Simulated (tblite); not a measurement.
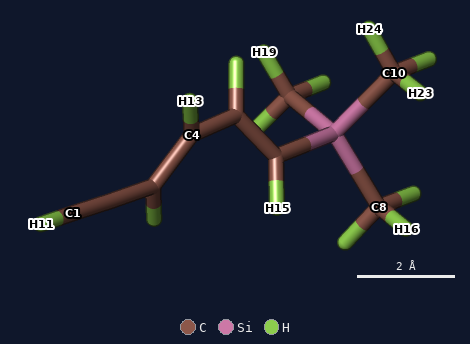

Figure 1. The structure as given in the input (stick view, seen at a tilt; atoms are numbered from 1 in the order of the input).

# C₉H₁₄Si: geometry relaxation (part 1 of 2)

System: C₉H₁₄Si.
Method: GFN2-xTB geometry optimisation, gas phase (tblite 0.8.0).

**Input**
```
{"job": {"xc": "GFN2-xTB", "basis": "xTB", "kind": "relax"}, "charge": 0, "multiplicity": 1}
C      5.739800     0.889800     0.197800
C      4.555800     0.679200     0.036100
C      3.184600     0.415700    -0.136800
C      2.449600    -0.205600     0.784700
C      1.044900    -0.537900     0.673700
C      0.108500     0.315000     0.211500
Si    -1.703000    -0.063900     0.072500
C     -2.597700     1.433300    -0.608600
C     -1.950000    -1.530300    -1.073100
C     -2.396400    -0.480900     1.775900
H      6.766600     1.084300     0.333200
H      2.720000     0.747100    -1.068600
H      2.923900    -0.565700     1.714900
H      0.777600    -1.532100     1.013900
H      0.370000     1.329500    -0.100300
H     -2.477200     2.296100     0.055000
H     -2.220000     1.691800    -1.601000
H     -3.676400     1.219600    -0.702800
H     -1.452200    -2.415300    -0.681900
H     -3.014700    -1.754000    -1.172400
H     -1.556700    -1.304300    -2.064400
H     -3.464700    -0.690000     1.711400
H     -2.243500     0.364500     2.474900
H     -1.900400    -1.366100     2.189900
```

The first line tells a small driver script what to run in tblite; the rest is the geometry in Å.

Machine: 1 CPU thread, shared host.

Run as:
```bash
OMP_NUM_THREADS=1 python <driver script> task.json out
```

**The program's output**
```
step      E/eV     max force
  0    -761.42576    1.122
  1    -761.45047    2.771
  2    -761.48184    1.406
  3    -761.50305    0.564
  4    -761.51599    0.323
  5    -761.53486    0.448
  6    -761.54681    0.357
  7    -761.55393    0.181
  8    -761.55898    0.157
  9    -761.56196    0.133
 10    -761.56333    0.109
 11    -761.56411    0.079
 12    -761.56491    0.090
 13    -761.56609    0.113
 14    -761.56765    0.103
 15    -761.56970    0.128
 16    -761.57252    0.130
 17    -761.57620    0.184
 18    -761.58013    0.234
 19    -761.58339    0.210
 20    -761.58621    0.143
 21    -761.58841    0.103
 22    -761.59016    0.103
 23    -761.59192    0.109
 24    -761.59352    0.098
 25    -761.59494    0.087
 26    -761.59633    0.084
 27    -761.59781    0.099
 28    -761.59915    0.080
 29    -761.60009    0.073
 30    -761.60074    0.052
 31    -761.60127    0.068
 32    -761.60188    0.064
 33    -761.60256    0.062
 34    -761.60309    0.039
 35    -761.60309    0.039
 36    -761.60323    0.036
 37    -761.60342    0.178
 38    -761.60363    0.090
 39    -761.60374    0.045
 40    -761.60389    0.028
 41    -761.60405    0.044
 42    -761.60424    0.045
 43    -761.60449    0.034
 44    -761.60476    0.033
 45    -761.60499    0.034
 46    -761.60522    0.034
 47    -761.60550    0.043
 48    -761.60581    0.043
 49    -761.60609    0.041
 50    -761.60631    0.047
 51    -761.60649    0.043
 52    -761.60668    0.045
 53    -761.60686    0.037
 54    -761.60697    0.022
 55    -761.60703    0.018
 56    -761.60710    0.023
 57    -761.60718    0.030
 58    -761.60726    0.023
 59    -761.60733    0.019
 60    -761.60739    0.019
 61    -761.60747    0.034
 62    -761.60758    0.042
 63    -761.60769    0.032
 64    -761.60778    0.022
 65    -761.60784    0.020
 66    -761.60790    0.026
 67    -761.60797    0.028
 68    -761.60803    0.018
 69    -761.60811    0.023
 70    -761.60820    0.026
 71    -761.60830    0.031
 72    -761.60840    0.030
 73    -761.60849    0.032
 74    -761.60859    0.034
 75    -761.60875    0.040
 76    -761.60895    0.049
 77    -761.60914    0.034
 78    -761.60927    0.029
 79    -761.60939    0.032
 80    -761.60950    0.034
 81    -761.60962    0.030
 82    -761.60971    0.021
 83    -761.60978    0.019
 84    -761.60983    0.018
 85    -761.60987    0.019
 86    -761.60991    0.019
 87    -761.60996    0.017
 88    -761.61003    0.030
 89    -761.61013    0.039
 90    -761.61024    0.032
 91    -761.61033    0.024
 92    -761.61041    0.018
 93    -761.61048    0.031
 94    -761.61057    0.033
 95    -761.61065    0.023
 96    -761.61073    0.030
 97    -761.61081    0.030
 98    -761.61091    0.036
 99    -761.61102    0.041
100    -761.61114    0.028
101    -761.61132    0.031
102    -761.61140    0.090
103    -761.61161    0.060
104    -761.61187    0.041
105    -761.61209    0.029
106    -761.61217    0.026
107    -761.61224    0.052
108    -761.61238    0.029
109    -761.61245    0.022
110    -761.61252    0.018
111    -761.61256    0.014
112    -761.61259    0.012
113    -761.61261    0.010
114    -761.61262    0.008
115    -761.61263    0.008
116    -761.61264    0.007
117    -761.61266    0.012
118    -761.61268    0.011
119    -761.61270    0.012
120    -761.61272    0.013
121    -761.61275    0.013
122    -761.61279    0.016
123    -761.61282    0.014
124    -761.61285    0.015
125    -761.61287    0.015
126    -761.61290    0.013
127    -761.61293    0.011
128    -761.61295    0.011
129    -761.61297    0.012
130    -761.61299    0.011
131    -761.61301    0.009
132    -761.61304    0.011
133    -761.61306    0.014
134    -761.61310    0.015
135    -761.61317    0.016
136    -761.61326    0.017
137    -761.61337    0.018
138    -761.61346    0.017
139    -761.61353    0.015
140    -761.61357    0.013
141    -761.61362    0.011
142    -761.61367    0.014
143    -761.61371    0.016
144    -761.61374    0.011
145    -761.61376    0.011
146    -761.61378    0.008
147    -761.61380    0.012
148    -761.61382    0.011
149    -761.61385    0.012
150    -761.61389    0.014
151    -761.61393    0.015
152    -761.61398    0.020
153    -761.61405    0.021
154    -761.61413    0.020
155    -761.61421    0.018
156    -761.61429    0.022
157    -761.61440    0.025
158    -761.61450    0.040
159    -761.61453    0.040
160    -761.61468    0.021
161    -761.61474    0.019
162    -761.61481    0.020
163    -761.61484    0.018
164    -761.61487    0.047
165    -761.61491    0.030
166    -761.61493    0.016
167    -761.61496    0.012
168    -761.61498    0.012
169    -761.61501    0.014
170    -761.61504    0.010
171    -761.61506    0.008
172    -761.61507    0.009
173    -761.61509    0.008
174    -761.61510    0.010
175    -761.61512    0.011
176    -761.61514    0.008
177    -761.61515    0.008
178    -761.61516    0.008
179    -761.61518    0.011
180    -761.61521    0.018
181    -761.61525    0.016
182    -761.61530    0.013
183    -761.61534    0.015
184    -761.61539    0.019
185    -761.61546    0.023
186    -761.61554    0.036
187    -761.61564    0.039
188    -761.61574    0.033
189    -761.61582    0.030
190    -761.61587    0.028
191    -761.61592    0.019
192    -761.61595    0.012
193    -761.61599    0.015
194    -761.61601    0.017
195    -761.61605    0.015
196    -761.61610    0.018
197    -761.61615    0.019
198    -761.61622    0.027
199    -761.61631    0.026
200    -761.61639    0.017
201    -761.61648    0.043
202    -761.61658    0.037
203    -761.61677    0.030
204    -761.61695    0.031
205    -761.61709    0.035
206    -761.61733    0.034
207    -761.61773    0.056
208    -761.61804    0.043
209    -761.61837    0.036
210    -761.61860    0.028
211    -761.61872    0.026
212    -761.61898    0.031
213    -761.61915    0.034
214    -761.61929    0.031
215    -761.61940    0.044
216    -761.61952    0.019
217    -761.61962    0.018
218    -761.61973    0.026
219    -761.61979    0.026
220    -761.61988    0.027
221    -761.61997    0.017
222    -761.62002    0.016
223    -761.62007    0.020
224    -761.62011    0.021
225    -761.62015    0.014
226    -761.62019    0.016
227    -761.62023    0.015
228    -761.62027    0.013
229    -761.62034    0.019
230    -761.62037    0.051
231    -761.62040    0.031
232    -761.62043    0.021
233    -761.62048    0.011
234    -761.62051    0.013
235    -761.62055    0.014
236    -761.62059    0.015
237    -761.62062    0.022
238    -761.62067    0.018
239    -761.62074    0.018
240    -761.62078    0.009
241    -761.62081    0.008
242    -761.62083    0.010
243    -761.62085    0.009
244    -761.62087    0.010
245    -761.62089    0.010
246    -761.62090    0.008
247    -761.62091    0.007
248    -761.62092    0.006
249    -761.62092    0.007
250    -761.62093    0.006
251    -761.62093    0.004
252    -761.62094    0.004
```

**Trajectory as extended XYZ (Å, eV, eV/Å), 9 of the 12 frames kept, from step=0 to step=252**
```
24
Properties=species:S:1:pos:R:3:forces:R:3 step=0 energy=-761.42576
C     5.7398    0.8898    0.1978   -1.0070  -0.1630  -0.1520
C     4.5558    0.6792    0.0361    1.0950   0.2230   0.1040
C     3.1846    0.4157   -0.1368   -0.0250   0.3310  -0.3200
C     2.4496   -0.2056    0.7847    0.1660  -0.5960   0.8720
C     1.0449   -0.5379    0.6737   -0.3950   0.8570  -0.4620
C     0.1085    0.3150    0.2115    0.8160  -0.1470   0.1210
Si   -1.7030   -0.0639    0.0725   -0.1200  -0.2310   0.2770
C    -2.5977    1.4333   -0.6086   -0.6160   0.4880  -0.2550
C    -1.9500   -1.5303   -1.0731   -0.2540  -0.3570  -0.3520
C    -2.3964   -0.4809    1.7759   -0.0320   0.1110   0.6900
H     6.7666    1.0843    0.3332   -0.1980  -0.0400  -0.0310
H     2.7200    0.7471   -1.0686    0.2220  -0.0800   0.2150
H     2.9239   -0.5657    1.7149   -0.0890   0.1650  -0.5370
H     0.7776   -1.5321    1.0139   -0.1090   0.1510   0.0350
H     0.3700    1.3295   -0.1003    0.3750  -0.3790   0.1760
H    -2.4772    2.2961    0.0550   -0.0990  -0.1700  -0.3060
H    -2.2200    1.6918   -1.6010   -0.1580   0.0850   0.2370
H    -3.6764    1.2196   -0.7028    0.5130   0.2450   0.0120
H    -1.4522   -2.4153   -0.6819   -0.0540   0.0410  -0.1870
H    -3.0147   -1.7540   -1.1724    0.2280  -0.0730  -0.0710
H    -1.5567   -1.3043   -2.0644   -0.0580  -0.2190   0.1050
H    -3.4647   -0.6900    1.7114    0.1590   0.0390   0.1610
H    -2.2435    0.3645    2.4749   -0.1570  -0.5960  -0.3190
H    -1.9004   -1.3661    2.1899   -0.2030   0.3140  -0.0140
24
Properties=species:S:1:pos:R:3:forces:R:3 step=22 energy=-761.59016
C     5.7389    0.9144    0.1760    0.0510  -0.0110  -0.0050
C     4.5656    0.6821    0.0547   -0.0620   0.0000   0.0090
C     3.1846    0.4573   -0.0804   -0.0320  -0.0140   0.0490
C     2.4727   -0.2746    0.7928   -0.0030   0.0070  -0.0420
C     1.0453   -0.5074    0.7260   -0.0120   0.0250   0.0340
C     0.1334    0.3060    0.1806   -0.0440   0.0560  -0.0620
Si   -1.7227   -0.0658    0.0679    0.0820  -0.0010  -0.0630
C    -2.6211    1.4699   -0.6301    0.0220  -0.0170   0.0180
C    -1.9696   -1.5638   -1.0974    0.0100   0.0290   0.0190
C    -2.4049   -0.4926    1.7978    0.0230   0.0280  -0.0230
H     6.7656    1.1068    0.2791   -0.0280  -0.0130  -0.0070
H     2.7225    0.9093   -0.9496   -0.0500   0.0140   0.0530
H     2.9949   -0.7658    1.6063    0.0020   0.0320  -0.0120
H     0.7116   -1.4159    1.2162    0.0110   0.0180  -0.0490
H     0.4739    1.2470   -0.2396    0.0560  -0.0800  -0.0160
H    -2.4925    2.3310    0.0196    0.0050  -0.0140   0.0050
H    -2.2436    1.7445   -1.6113    0.0020  -0.0340   0.0210
H    -3.6895    1.2962   -0.7295    0.0450  -0.0210   0.0070
H    -1.4542   -2.4406   -0.7141   -0.0470   0.0170  -0.0020
H    -3.0228   -1.8128   -1.2019    0.0580  -0.0110  -0.0090
H    -1.5726   -1.3680   -2.0903   -0.0420   0.0150   0.0310
H    -3.4686   -0.7058    1.7597    0.0020  -0.0240   0.0240
H    -2.2563    0.3289    2.4912   -0.0150   0.0200   0.0200
H    -1.9024   -1.3608    2.2124   -0.0330  -0.0210  -0.0010
24
Properties=species:S:1:pos:R:3:forces:R:3 step=68 energy=-761.60803
C     5.7399    0.8842    0.1568   -0.0050   0.0010   0.0020
C     4.5488    0.7320    0.0910    0.0020  -0.0010   0.0050
C     3.1588    0.5589    0.0030   -0.0040   0.0030   0.0080
C     2.4693   -0.2590    0.8157    0.0020  -0.0160  -0.0070
C     1.0436   -0.4828    0.7618   -0.0020   0.0120   0.0060
C     0.1434    0.2752    0.1234   -0.0070  -0.0080  -0.0100
Si   -1.7073   -0.0957    0.0503   -0.0180  -0.0010  -0.0010
C    -2.5870    1.4519   -0.6324    0.0010  -0.0030   0.0010
C    -2.0105   -1.5813   -1.1131   -0.0040   0.0040   0.0040
C    -2.3783   -0.4979    1.7911   -0.0020  -0.0010  -0.0060
H     6.7785    1.0175    0.2168    0.0020   0.0010  -0.0010
H     2.6636    1.1206   -0.7788    0.0070   0.0030   0.0020
H     3.0139   -0.8250    1.5615    0.0080  -0.0010   0.0000
H     0.6967   -1.3470    1.3155    0.0140   0.0090  -0.0020
H     0.4960    1.1575   -0.3967    0.0120  -0.0110  -0.0030
H    -2.4381    2.3090    0.0177   -0.0050   0.0010  -0.0100
H    -2.2131    1.7167   -1.6169   -0.0070   0.0020   0.0040
H    -3.6569    1.2906   -0.7219    0.0040   0.0050   0.0000
H    -1.5041   -2.4728   -0.7551    0.0010   0.0100   0.0010
H    -3.0689   -1.8126   -1.1896    0.0010  -0.0010   0.0000
H    -1.6453   -1.3787   -2.1157   -0.0020  -0.0020   0.0070
H    -3.4444   -0.7033    1.7618    0.0020   0.0010   0.0090
H    -2.2208    0.3313    2.4746   -0.0020  -0.0120   0.0000
H    -1.8896   -1.3697    2.2151    0.0010   0.0050  -0.0070
```

Cost: the GFN2-xTB geometry optimisation behind this (24 atoms in its input) took 2.4 s of wall time on one thread of Intel Xeon Platinum 8581C. The machine was shared with other jobs, which can slow a run.
